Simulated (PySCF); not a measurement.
Geometry relaxation, with input and output: C6H8CuNO

The run: geometry relaxation of C6H8CuNO (Cu(py)(OMe)). Method and program: PBE0-D3(BJ)/def2-SVP geometry optimisation, gas phase (PySCF 2.14.0).

It belongs to a series of runs on one base structure; here: anion: Cl to OMe.

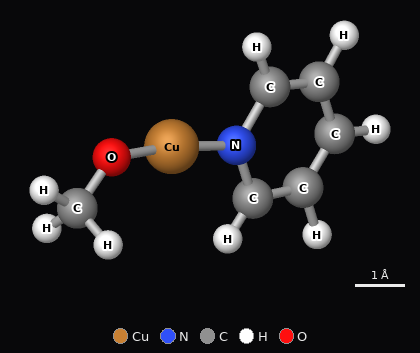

*The structure as given in the input (ball-and-stick view, seen at a tilt). Sticks mark near contacts.*

Bond lengths as drawn: Cu–N 1.79 Å, Cu–O 1.77 Å, C–C 1.29 to 1.38 Å, C–H 0.99 to 1.20 Å, C–N 1.38 to 1.39 Å and C–O 1.32 Å.

### Input
```
{"job": {"xc": "PBE0", "basis": "def2-SVP", "d3": "d3bj", "grid": 1, "maxiter": 40, "shake": 0.03, "kind": "geom"}, "charge": 0, "multiplicity": 1}
Cu     0.507750     0.139350    -1.367900
N      0.189610    -0.118830     0.376690
C     -1.076970    -0.194390     0.915870
C     -1.119440    -0.429440     2.272350
C     -0.133770    -0.634140     3.086900
C      1.127140    -0.516810     2.543750
C      1.292070    -0.285690     1.202050
H     -1.810750    -0.029990     0.264500
H     -2.231030    -0.473440     2.724770
H     -0.260650    -0.816250     4.201630
H      1.999180    -0.669340     3.177360
H      2.256750    -0.208160     0.765540
O      0.670740     0.556860    -3.082410
C     -0.206400     0.847110    -4.023860
H     -0.922320     0.013730    -4.188160
H      0.382030     1.010750    -4.970370
H     -0.692480     1.808090    -3.838440
```

The first line tells a small driver script what to run in PySCF; the rest is the geometry in Å.

Run on 2 CPU threads, shared host.

Command:
```bash
OMP_NUM_THREADS=2 python <driver script> task.json out
```

### Output
```
step   0  E = -2002.76274687  max force = 0.180172
step   1  E = -2002.78648358  max force = 0.064242
step   2  E = -2002.80148583  max force = 0.043735
step   3  E = -2002.80646798  max force = 0.022838
step   4  E = -2002.80522479  max force = 0.032659
step   5  E = -2002.80822504  max force = 0.006754
step   6  E = -2002.80835679  max force = 0.005129
step   7  E = -2002.80854191  max force = 0.001755
step   8  E = -2002.80857878  max force = 0.001225
step   9  E = -2002.80860283  max force = 0.000792
step  10  E = -2002.80860659  max force = 0.000482
step  11  E = -2002.80860838  max force = 0.000926
step  12  E = -2002.80861236  max force = 0.000758
step  13  E = -2002.80861674  max force = 0.000337
optimisation converged
```

### Trajectory as extended XYZ (Å, eV, eV/Å), 14 frames, from step=0 to step=13
```
17
Properties=species:S:1:pos:R:3:forces:R:3 step=0 energy=-54497.95021
Cu    0.5078    0.1394   -1.3679   -0.4339   0.4856  -1.3095
N     0.1896   -0.1188    0.3767    0.3181  -0.5536   1.6341
C    -1.0770   -0.1944    0.9159    6.8692  -0.4120   2.1281
C    -1.1194   -0.4294    2.2723   -9.2648   0.3213  -1.0206
C    -0.1338   -0.6341    3.0869    3.5229  -0.5067   4.2175
C     1.1271   -0.5168    2.5438    1.4836  -0.4817   0.4051
C     1.2921   -0.2857    1.2021   -2.7059   0.2550  -0.3665
H    -1.8108   -0.0300    0.2645   -3.6795   0.6071  -2.5887
H    -2.2310   -0.4734    2.7248    2.3903   0.0842  -0.9858
H    -0.2606   -0.8163    4.2016    0.0319   0.1569  -1.4508
H     1.9992   -0.6693    3.1774    0.2324   0.0832  -0.0137
H     2.2567   -0.2082    0.7655    0.9555   0.0872  -0.6244
O     0.6707    0.5569   -3.0824    2.0728  -0.7823   2.1708
C    -0.2064    0.8471   -4.0239    0.4007  -0.0051  -1.4875
H    -0.9223    0.0137   -4.1882   -0.5320   0.3099  -0.3841
H     0.3820    1.0108   -4.9704   -0.6765  -0.1222  -0.2155
H    -0.6925    1.8081   -3.8384   -0.9848   0.4733  -0.1085
17
Properties=species:S:1:pos:R:3:forces:R:3 step=1 energy=-54498.59612
Cu    0.5233    0.1628   -1.3692   -0.4753   0.3195  -0.6954
N     0.2601   -0.1196    0.4259    0.2985  -0.5378   2.1642
C    -0.9491   -0.2058    1.0243   -1.9015   0.6262  -2.3614
C    -1.3275   -0.4362    2.3435    1.9894   0.0941  -1.5000
C    -0.1571   -0.6137    3.0475    0.6094  -0.4060   3.3034
C     1.1712   -0.5314    2.5861   -1.0171  -0.0887  -0.6225
C     1.3303   -0.2883    1.2363    0.1185   0.1148  -0.1162
H    -1.7139   -0.0344    0.2772   -0.6087   0.0003  -0.1784
H    -2.3729   -0.4856    2.7085    0.7656   0.0360  -0.2069
H    -0.2537   -0.8089    4.1184    0.0398  -0.0951   0.2217
H     2.0338   -0.6922    3.2379   -0.2029   0.0574   0.0398
H     2.3124   -0.2104    0.7719    0.1220  -0.0159  -0.0564
O     0.7112    0.5511   -3.0887    0.4082  -0.0893  -0.1215
C    -0.1948    0.8491   -4.0640    0.1570   0.0638  -0.1225
H    -0.9632    0.0581   -4.2323   -0.1173   0.0815  -0.0017
H     0.2967    0.9941   -5.0608    0.0209  -0.1304   0.1769
H    -0.7354    1.8108   -3.9024   -0.2065  -0.0304   0.0769
17
Properties=species:S:1:pos:R:3:forces:R:3 step=2 energy=-54499.00435
Cu    0.4786    0.1876   -1.3881   -0.2338   0.1866  -0.2334
N     0.2181   -0.1154    0.4365    0.2593  -0.1439   0.2073
C    -1.0121   -0.1878    0.9505   -0.5336   0.0641   0.3024
C    -1.1940   -0.4383    2.3156    1.0473  -0.1716   0.1185
C    -0.1210   -0.6497    3.2192    0.2163   0.6275  -2.2489
C     1.1614   -0.5461    2.6406   -0.8538  -0.2034   0.2558
C     1.2523   -0.2911    1.2770    1.0239   0.1194  -0.3767
H    -1.8663   -0.0214    0.2360    0.7482  -0.2198   0.8359
H    -2.1894   -0.4848    2.6596   -1.4361  -0.0725   0.6002
H    -0.2545   -0.8443    4.2729   -0.2160  -0.0960   0.3579
H     2.0668   -0.6907    3.2343    0.0171   0.0644  -0.0864
H     2.2396   -0.2066    0.7942   -0.2159  -0.0740   0.2576
O     0.7337    0.5520   -3.1043   -0.2273   0.1289  -0.8128
C    -0.1654    0.8541   -4.1107   -0.0812   0.1138   0.3492
H    -0.9587    0.0877   -4.2919    0.0616  -0.0543   0.1483
H     0.3143    0.9779   -5.1102    0.2624  -0.0732   0.1960
H    -0.7319    1.8164   -3.9708    0.1614  -0.1960   0.1292
17
Properties=species:S:1:pos:R:3:forces:R:3 step=3 energy=-54499.13992
Cu    0.4915    0.1942   -1.3913   -0.1323   0.1414  -0.1475
N     0.2856   -0.1207    0.4418    0.1493  -0.0285  -0.2275
C    -0.9659   -0.1868    0.9400    0.2439   0.0142  -0.0274
C    -1.2190   -0.4322    2.2839   -0.5776  -0.0709   0.2862
C    -0.1468   -0.6210    3.1558    0.0320   0.1361  -0.5292
C     1.1330   -0.5416    2.6044    0.6565  -0.1583   0.6226
C     1.3485   -0.2948    1.2572   -1.1744   0.0311   0.1362
H    -1.7849   -0.0337    0.2233    0.1970  -0.0410   0.1555
H    -2.2667   -0.4807    2.6364    0.4774   0.0357  -0.1536
H    -0.2957   -0.8157    4.2236    0.0285   0.0174  -0.1563
H     2.0044   -0.6833    3.2445    0.0723  -0.0019   0.0777
H     2.3490   -0.2280    0.8215   -0.1034  -0.0156   0.0018
O     0.7179    0.5514   -3.1130    0.1970  -0.0594  -0.0814
C    -0.2065    0.8487   -4.0743   -0.0074   0.0316   0.0441
H    -0.9961    0.0725   -4.2184   -0.0253  -0.0026  -0.0053
H     0.2794    0.9636   -5.0702   -0.0167  -0.0069   0.0027
H    -0.7562    1.8076   -3.9052   -0.0170  -0.0224   0.0012
17
Properties=species:S:1:pos:R:3:forces:R:3 step=4 energy=-54499.10610
Cu    0.4511    0.2053   -1.4006   -0.1198   0.0912  -0.0685
N     0.2130   -0.1196    0.4334   -0.0496  -0.1360   0.4995
C    -1.0247   -0.1933    0.9612    0.3663  -0.0216   0.0662
C    -1.2226   -0.4379    2.3098   -0.6005   0.0447  -0.1014
C    -0.1049   -0.6047    3.1104   -0.0528  -0.3375   1.6794
C     1.1911   -0.5424    2.6181   -0.8353   0.1776  -0.7307
C     1.2668   -0.2924    1.2570    0.6824   0.0837  -0.5075
H    -1.8576   -0.0534    0.2822   -0.2021   0.0487  -0.2427
H    -2.2537   -0.4954    2.7203    0.6744   0.0322  -0.2114
H    -0.2492   -0.7999    4.1811   -0.0375   0.0266  -0.1011
H     2.0817   -0.6726    3.2367   -0.0897   0.0123  -0.0718
H     2.2416   -0.2220    0.7798    0.1742   0.0221  -0.1606
O     0.7364    0.5480   -3.1177    0.3795  -0.1398   0.2474
C    -0.1697    0.8472   -4.0865   -0.0316  -0.0111  -0.0957
H    -0.9594    0.0719   -4.2345   -0.0524   0.0195  -0.0700
H     0.3439    0.9533   -5.0685   -0.1152   0.0219  -0.0789
H    -0.7123    1.8071   -3.9219   -0.0901   0.0655  -0.0520
17
Properties=species:S:1:pos:R:3:forces:R:3 step=5 energy=-54499.18774
Cu    0.4538    0.2090   -1.4106   -0.1451   0.0717  -0.0308
N     0.2232   -0.1183    0.4286   -0.0172  -0.0921   0.3246
C    -0.9984   -0.1960    0.9808   -0.3473   0.0480  -0.2022
C    -1.2202   -0.4401    2.3300    0.2797   0.0093  -0.0823
C    -0.1214   -0.6161    3.1675    0.0193   0.0173  -0.0760
C     1.1504   -0.5355    2.6046    0.0136  -0.0149   0.0421
C     1.2761   -0.2881    1.2436    0.2587   0.0078  -0.0067
H    -1.8370   -0.0534    0.2958   -0.0334  -0.0022   0.0060
H    -2.2366   -0.4917    2.7097   -0.1768  -0.0005   0.0355
H    -0.2532   -0.8118    4.2336    0.0080   0.0017   0.0103
H     2.0467   -0.6650    3.2141    0.0089   0.0068  -0.0256
H     2.2590   -0.2190    0.7734    0.0443  -0.0095   0.0301
O     0.7456    0.5442   -3.1292    0.1673  -0.0550  -0.0366
C    -0.1668    0.8458   -4.1007   -0.0753   0.0118   0.0306
H    -0.9638    0.0766   -4.2486   -0.0006  -0.0041  -0.0084
H     0.3274    0.9516   -5.0928   -0.0012   0.0011  -0.0031
H    -0.7134    1.8073   -3.9395   -0.0029   0.0027  -0.0074
17
Properties=species:S:1:pos:R:3:forces:R:3 step=6 energy=-54499.19132
Cu    0.4536    0.2088   -1.4012   -0.0334   0.0506  -0.0201
N     0.2454   -0.1206    0.4426    0.0544   0.0176  -0.1941
C    -0.9960   -0.1897    0.9555    0.1731  -0.0285   0.1319
C    -1.2182   -0.4325    2.3043    0.0232  -0.0077   0.0323
C    -0.1250   -0.6094    3.1523   -0.0183   0.0282  -0.1190
C     1.1575   -0.5337    2.6121    0.0369  -0.0157   0.0469
C     1.3062   -0.2886    1.2538   -0.2637   0.0096   0.0080
H    -1.8264   -0.0460    0.2570    0.0898  -0.0107   0.0455
H    -2.2408   -0.4829    2.6776   -0.0495  -0.0028   0.0446
H    -0.2705   -0.8027    4.2163   -0.0073  -0.0043   0.0361
H     2.0446   -0.6648    3.2340   -0.0029  -0.0005   0.0199
H     2.2952   -0.2217    0.7924   -0.0575  -0.0007  -0.0059
O     0.7425    0.5333   -3.1235    0.0706  -0.0285  -0.0949
C    -0.1828    0.8371   -4.0849   -0.0609   0.0198   0.0439
H    -0.9850    0.0714   -4.2232    0.0095  -0.0091   0.0082
H     0.2964    0.9403   -5.0848    0.0207  -0.0035   0.0106
H    -0.7252    1.8012   -3.9201    0.0154  -0.0137   0.0059
17
Properties=species:S:1:pos:R:3:forces:R:3 step=7 energy=-54499.19636
Cu    0.4440    0.2105   -1.4089   -0.0517   0.0359  -0.0004
N     0.2270   -0.1191    0.4357    0.0014  -0.0128   0.0165
C    -1.0042   -0.1927    0.9702    0.0208  -0.0065   0.0154
C    -1.2173   -0.4340    2.3208   -0.0620  -0.0009   0.0291
C    -0.1179   -0.6065    3.1589   -0.0108  -0.0005  -0.0026
C     1.1578   -0.5292    2.6056    0.0062   0.0014   0.0009
C     1.2876   -0.2850    1.2449   -0.0090   0.0052  -0.0130
H    -1.8408   -0.0529    0.2820    0.0064   0.0005   0.0000
H    -2.2393   -0.4859    2.7047    0.0532   0.0054  -0.0181
H    -0.2537   -0.7987    4.2256    0.0018   0.0040  -0.0049
H     2.0521   -0.6563    3.2181    0.0014   0.0001   0.0006
H     2.2715   -0.2169    0.7753   -0.0024  -0.0010  -0.0020
O     0.7504    0.5270   -3.1305    0.0903  -0.0404  -0.0285
C    -0.1721    0.8340   -4.0924   -0.0497   0.0154   0.0104
H    -0.9763    0.0706   -4.2311    0.0031  -0.0028  -0.0010
H     0.3121    0.9341   -5.0902   -0.0002   0.0003  -0.0015
H    -0.7095    1.8004   -3.9286    0.0013  -0.0033  -0.0010
17
Properties=species:S:1:pos:R:3:forces:R:3 step=8 energy=-54499.19736
Cu    0.4363    0.2098   -1.4124   -0.0323   0.0185   0.0114
N     0.2193   -0.1179    0.4344   -0.0145  -0.0064   0.0296
C    -1.0086   -0.1927    0.9758   -0.0131  -0.0016  -0.0139
C    -1.2174   -0.4314    2.3274    0.0274   0.0048  -0.0090
C    -0.1139   -0.6003    3.1603   -0.0071  -0.0045   0.0235
C     1.1594   -0.5224    2.6019   -0.0008   0.0048  -0.0117
C     1.2824   -0.2807    1.2399    0.0327   0.0016  -0.0051
H    -1.8479   -0.0560    0.2908   -0.0105   0.0036  -0.0096
H    -2.2357   -0.4837    2.7151   -0.0151   0.0017   0.0040
H    -0.2449   -0.7901    4.2281    0.0031   0.0028  -0.0007
H     2.0566   -0.6463    3.2108   -0.0004  -0.0008  -0.0011
H     2.2641   -0.2123    0.7662    0.0056  -0.0001  -0.0018
O     0.7562    0.5130   -3.1352    0.0630  -0.0356  -0.0103
C    -0.1689    0.8257   -4.0935   -0.0360   0.0145   0.0016
H    -0.9785    0.0673   -4.2280    0.0015  -0.0021  -0.0025
H     0.3120    0.9217   -5.0932   -0.0026   0.0004  -0.0022
H    -0.6990    1.7957   -3.9282   -0.0008  -0.0016  -0.0022
17
Properties=species:S:1:pos:R:3:forces:R:3 step=9 energy=-54499.19802
Cu    0.4237    0.2042   -1.4182    0.0082  -0.0092   0.0218
N     0.2079   -0.1151    0.4328   -0.0183   0.0107   0.0084
C    -1.0159   -0.1907    0.9826   -0.0150  -0.0032  -0.0160
C    -1.2150   -0.4235    2.3367   -0.0022   0.0021   0.0019
C    -0.1059   -0.5857    3.1637   -0.0017  -0.0010   0.0080
C     1.1634   -0.5070    2.5960    0.0001   0.0034  -0.0112
C     1.2765   -0.2712    1.2320    0.0407  -0.0014   0.0045
H    -1.8597   -0.0601    0.3020   -0.0138   0.0045  -0.0056
H    -2.2312   -0.4770    2.7315    0.0048   0.0032  -0.0044
H    -0.2292   -0.7708    4.2331    0.0019   0.0026  -0.0014
H     2.0650   -0.6257    3.1992    0.0000  -0.0010  -0.0013
H     2.2549   -0.2026    0.7513    0.0059   0.0004   0.0000
O     0.7646    0.4800   -3.1440   -0.0032  -0.0175   0.0045
C    -0.1663    0.8063   -4.0941   -0.0045   0.0118  -0.0078
H    -0.9877    0.0594   -4.2206    0.0001  -0.0019  -0.0011
H     0.3066    0.8945   -5.0984   -0.0015  -0.0013  -0.0001
H    -0.6802    1.7842   -3.9252   -0.0015  -0.0021  -0.0002
17
Properties=species:S:1:pos:R:3:forces:R:3 step=10 energy=-54499.19812
Cu    0.4212    0.1972   -1.4198    0.0183  -0.0116   0.0132
N     0.2069   -0.1134    0.4327   -0.0087   0.0125  -0.0095
C    -1.0166   -0.1886    0.9834   -0.0023  -0.0026  -0.0080
C    -1.2133   -0.4177    2.3386    0.0151   0.0017  -0.0052
C    -0.1026   -0.5767    3.1641    0.0007   0.0010   0.0054
C     1.1661   -0.4983    2.5947    0.0006   0.0005  -0.0054
C     1.2778   -0.2662    1.2300    0.0092  -0.0009   0.0067
H    -1.8615   -0.0606    0.3034   -0.0053   0.0031  -0.0014
H    -2.2284   -0.4711    2.7348   -0.0110   0.0020   0.0044
H    -0.2240   -0.7589    4.2342    0.0010   0.0018  -0.0001
H     2.0684   -0.6149    3.1974   -0.0002  -0.0003  -0.0002
H     2.2554   -0.1978    0.7476    0.0015   0.0004  -0.0006
O     0.7638    0.4607   -3.1479   -0.0248  -0.0098   0.0058
C    -0.1694    0.7949   -4.0938    0.0091   0.0077  -0.0057
H    -0.9971    0.0544   -4.2166   -0.0007  -0.0018  -0.0003
H     0.2995    0.8795   -5.1002   -0.0011  -0.0016   0.0004
H    -0.6747    1.7769   -3.9225   -0.0014  -0.0023   0.0006
17
Properties=species:S:1:pos:R:3:forces:R:3 step=11 energy=-54499.19817
Cu    0.4183    0.1783   -1.4229    0.0238  -0.0079  -0.0095
N     0.2076   -0.1107    0.4322    0.0132   0.0076  -0.0252
C    -1.0150   -0.1840    0.9847    0.0114  -0.0012   0.0085
C    -1.2079   -0.4040    2.3421    0.0074   0.0003  -0.0040
C    -0.0950   -0.5558    3.1660    0.0056   0.0044  -0.0079
C     1.1727   -0.4791    2.5935    0.0004  -0.0036   0.0072
C     1.2819   -0.2560    1.2273   -0.0328   0.0017   0.0041
H    -1.8618   -0.0618    0.3052    0.0091  -0.0001   0.0070
H    -2.2221   -0.4565    2.7408   -0.0088   0.0018   0.0073
H    -0.2133   -0.7310    4.2376   -0.0009   0.0007   0.0031
H     2.0760   -0.5908    3.1955    0.0009   0.0009   0.0006
H     2.2582   -0.1886    0.7419   -0.0045  -0.0010  -0.0001
O     0.7560    0.4183   -3.1561   -0.0476   0.0027   0.0040
C    -0.1796    0.7700   -4.0943    0.0268  -0.0008   0.0029
H    -1.0205    0.0435   -4.2108   -0.0026  -0.0019   0.0004
H     0.2823    0.8474   -5.1044    0.0004  -0.0019   0.0005
H    -0.6665    1.7601   -3.9181   -0.0017  -0.0016   0.0010
17
Properties=species:S:1:pos:R:3:forces:R:3 step=12 energy=-54499.19828
Cu    0.4185    0.1663   -1.4244    0.0147  -0.0005  -0.0193
N     0.2109   -0.1105    0.4319    0.0195  -0.0001  -0.0185
C    -1.0115   -0.1819    0.9850    0.0109   0.0003   0.0135
C    -1.2036   -0.3959    2.3436    0.0043   0.0006  -0.0040
C    -0.0903   -0.5436    3.1677    0.0068   0.0040  -0.0076
C     1.1771   -0.4689    2.5942   -0.0010  -0.0038   0.0112
C     1.2857   -0.2517    1.2271   -0.0386   0.0031   0.0008
H    -1.8588   -0.0629    0.3055    0.0118  -0.0012   0.0073
H    -2.2177   -0.4469    2.7429   -0.0061   0.0017   0.0066
H    -0.2082   -0.7141    4.2401   -0.0009   0.0008   0.0018
H     2.0807   -0.5776    3.1965    0.0011   0.0011   0.0001
H     2.2618   -0.1858    0.7410   -0.0047  -0.0018  -0.0005
O     0.7468    0.3974   -3.1603   -0.0390   0.0040   0.0012
C    -0.1885    0.7569   -4.0957    0.0253  -0.0043   0.0061
H    -1.0353    0.0370   -4.2100   -0.0026  -0.0014   0.0005
H     0.2712    0.8309   -5.1070   -0.0001  -0.0014  -0.0001
H    -0.6673    1.7507   -3.9178   -0.0014  -0.0011   0.0008
17
Properties=species:S:1:pos:R:3:forces:R:3 step=13 energy=-54499.19839
Cu    0.4183    0.1543   -1.4264   -0.0018   0.0069  -0.0173
N     0.2155   -0.1121    0.4313    0.0136  -0.0083   0.0033
C    -1.0063   -0.1805    0.9863    0.0014   0.0017   0.0089
C    -1.1978   -0.3872    2.3460   -0.0044   0.0016  -0.0015
C    -0.0843   -0.5304    3.1705    0.0049   0.0019  -0.0030
C     1.1827   -0.4591    2.5957   -0.0016  -0.0013   0.0072
C     1.2900   -0.2492    1.2274   -0.0161   0.0036  -0.0043
H    -1.8540   -0.0651    0.3071    0.0058  -0.0009   0.0029
H    -2.2120   -0.4357    2.7464    0.0026   0.0020   0.0012
H    -0.2017   -0.6951    4.2439    0.0001   0.0010   0.0011
H     2.0867   -0.5643    3.1979    0.0014   0.0006  -0.0008
H     2.2658   -0.1857    0.7407   -0.0014  -0.0023  -0.0005
O     0.7336    0.3801   -3.1643   -0.0116  -0.0008  -0.0015
C    -0.2000    0.7443   -4.0988    0.0112  -0.0038   0.0058
H    -1.0509    0.0290   -4.2121   -0.0019  -0.0008  -0.0002
H     0.2594    0.8154   -5.1105   -0.0010  -0.0008  -0.0011
H    -0.6734    1.7407   -3.9207   -0.0011  -0.0002  -0.0003
```

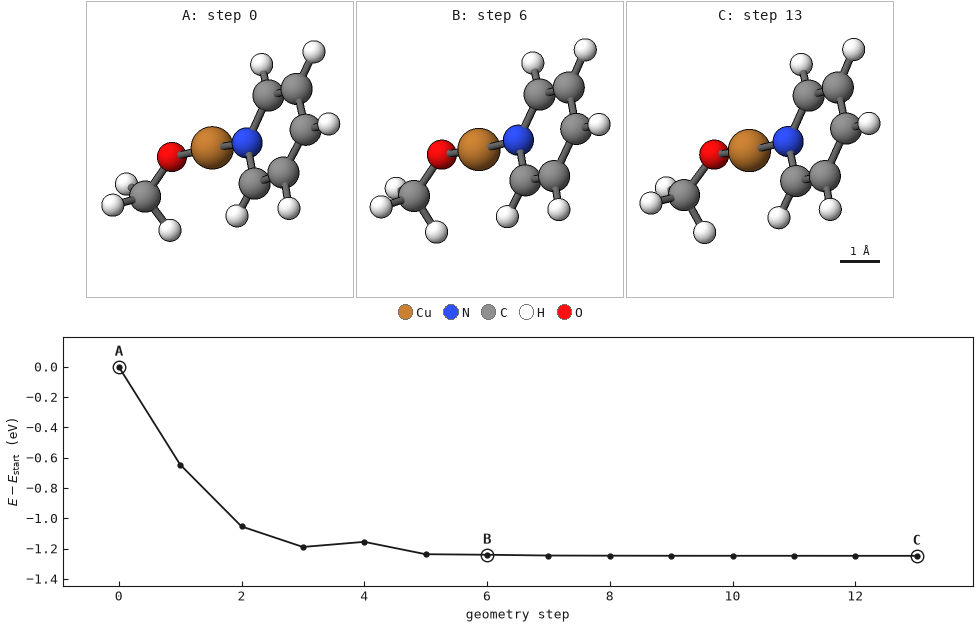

*Frames of the relaxation (ball-and-stick view, seen at a tilt) above the curves, on which the letters mark them (steps are counted from 0).*

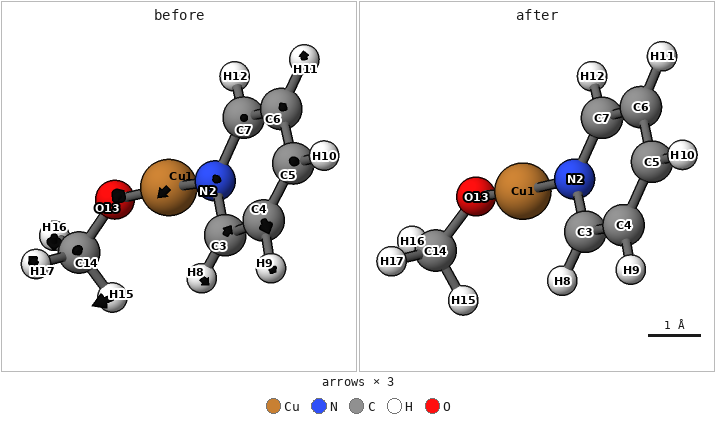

*Before (left) and after (right) the relaxation, at one scale (ball-and-stick view, seen at a tilt). The black arrows give the displacements, magnified 3 times.*

The atom that moves furthest after the best rigid fit is H15 (0.15 Å). By element the largest moves are H 0.15 Å, O 0.14 Å, C 0.12 Å, Cu 0.10 Å, N 0.06 Å. Among the contacts that change: C4–H9 1.201 → 1.091 Å, C4–C5 1.295 → 1.393 Å, C3–H8 0.995 → 1.092 Å, Cu1–N2 1.792 → 1.888 Å. Among the angles that change: C3–C4–C5 128.5° → 119.0°, C4–C3–H8 130.6° → 121.2°, H15–C14–H17 113.5° → 105.3°. The energy falls by 1.248 eV in 13 geometry steps. The largest force component goes from 9.3 to 0.017 eV/Å. (Atoms are counted from 1 in the order of the input.)

### Key numbers

- outcome: converged
- total energy: −2002.808617 hartree
- dipole moment: 8.84 D
- point group: C1
- wall time: 1.9 min (CPU time 4.9 min)
- peak memory: 0.89 GiB

Hardware used: 2 threads of Intel Xeon 6975P-C. The machine was shared with other jobs.
